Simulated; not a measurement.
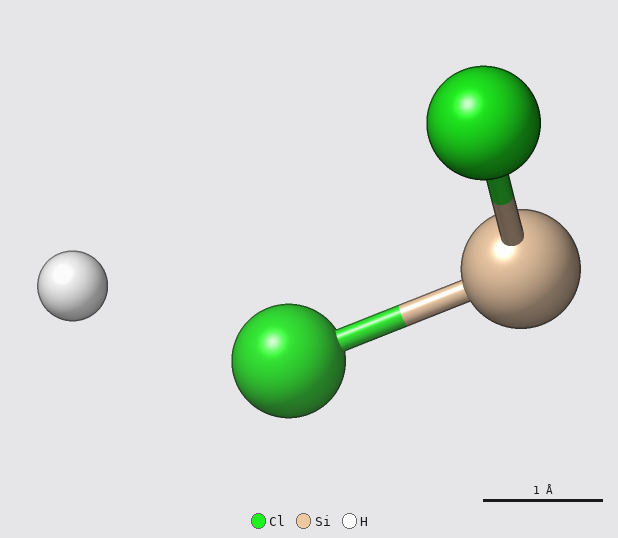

The picture shows a molecular structure as a ball-and-stick model. Every bond is drawn as one stick, whatever its order.

State: charge −1, singlet. Computed geometry: PBE-D4/def2-SVPD optimisation. No frequency run is at hand to confirm it as a minimum.

Question: Which formula does it have?

Answer: Cl2HSi(-), 4 atoms: 2 chlorine, 1 hydrogen and 1 silicon. Judged by distances it falls into 2 fragments: SiCl2, H.

Question: How many sets of symmetry-equivalent atoms are there?

Answer: 4: 1 Cl, 1 Si, 1 Cl, 1 H.

Question: How many bonds of each kind are drawn?

Answer: 2 Cl–Si. Sticks follow a distance rule.

The run behind this (4 atoms in its input) took 20 s of wall time on 2 threads of Arm Neoverse V1. The host was shared, so the time is rough. The program was a development build.
